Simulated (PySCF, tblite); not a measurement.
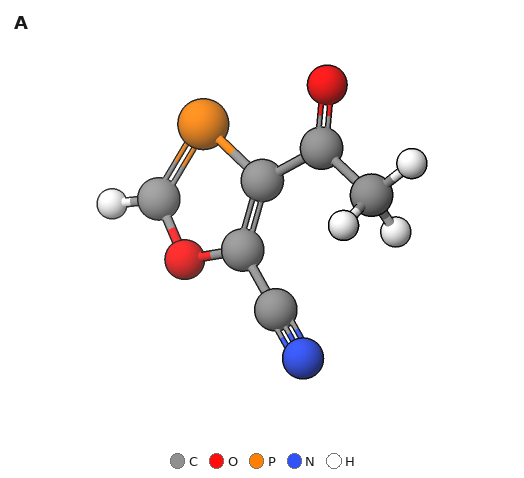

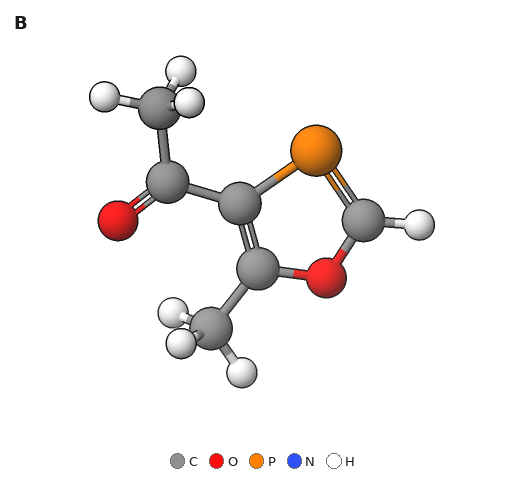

Two related species, optimised with GFN2-xTB; properties computed with PySCF 2.14.0. Both: charge 0, singlet.

**Identify both.**

A is C6H4NO2P (CC(=O)c1pcoc1C#N), B is C6H7O2P (CC(=O)c1pcoc1C).

Compare them. With PBE0/pcSseg-1: dipole moment (D), HOMO–LUMO gap (eV), HOMO energy (Kohn–Sham orbital) (eV), shielding of P (ppm), Hirshfeld charge of P (e), IAO charge of P (e). With GFN2-xTB: mean P–C length (Å).

| quantity | A | B |
| --- | --- | --- |
| dipole moment (D) | 1.98 | 1.77 |
| HOMO–LUMO gap (eV) | 5.15 | 5.59 |
| HOMO energy (Kohn–Sham orbital) (eV) | −7.85 | −7.06 |
| shielding of P (ppm) | 164.6 | 174.4 |
| Hirshfeld charge of P (e) | 0.11 | 0.06 |
| IAO charge of P (e) | 0.39 | 0.29 |
| mean P–C length (Å) | 1.748 | 1.744 |

Each is one conformer, and GFN2-xTB frequency runs at these geometries show minima.

The geometry is semi-empirical. Around P such bond lengths and angles can be off by a tenth of an ångström or more and by several degrees, and values that hang on the shape move with them.

Timing: of two of the runs behind this (PBE0/pcSseg-1 NMR shielding; inputs of 14 to 16 atoms), the shorter took 33 s of wall time and the longer 48 s, on one thread (processor not recorded).
